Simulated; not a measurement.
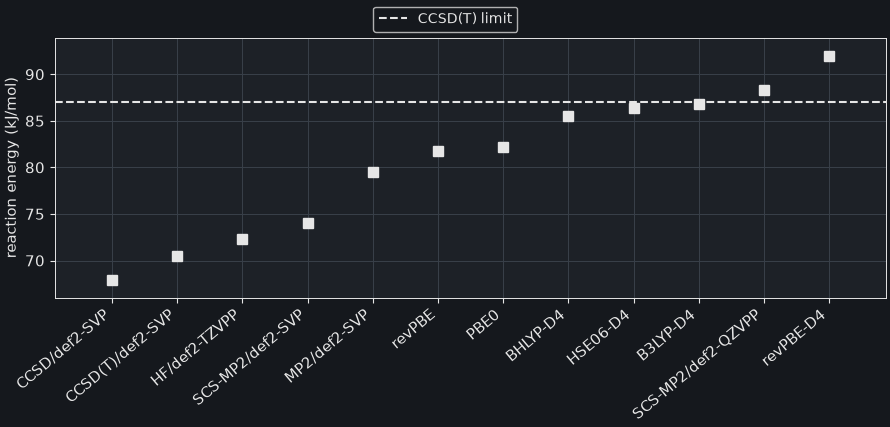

Electronic reaction energy of BSiH₃ClF (B[SiH](F)Cl) + H₂ ([H][H]) → BSiH₄F (B[SiH2]F) + HCl (Cl) (SMILES in brackets) at several levels (functionals in def2-TZVPP unless a basis is named), isolated molecules at PBE0-D4 triple-zeta geometries, minima by their frequencies, no zero-point or thermal terms. The line is frozen-core CCSD(T) at the basis limit (MP2 extrapolated from triple and quadruple zeta, plus CCSD(T) less MP2 in a smaller set). No dispersion term is added to revPBE and PBE0. The distance of CCSD/def2-SVP, CCSD(T)/def2-SVP, SCS-MP2/def2-SVP, MP2/def2-SVP and SCS-MP2/def2-QZVPP to the limit includes basis error. The limit lies 5.3 kJ/mol from CCSD(T)/def2-TZVPP, so the line itself is uncertain by a part of that.

**What do zero-point energy and temperature add?**

Zero-point change 6.4 kJ/mol; at 298.15 K and 1 bar the CCSD(T) limit plus thermal terms gives an enthalpy of reaction of 91.0 and a free energy of 84.3 kJ/mol (harmonic PBE0-D4 modes, ideal gas).

**Which level comes closest to the line (CCSD(T) limit), and which misses most?**

Closest B3LYP-D4 (86.8 kJ/mol), against 87.1 kJ/mol; farthest CCSD/def2-SVP (67.9 kJ/mol).
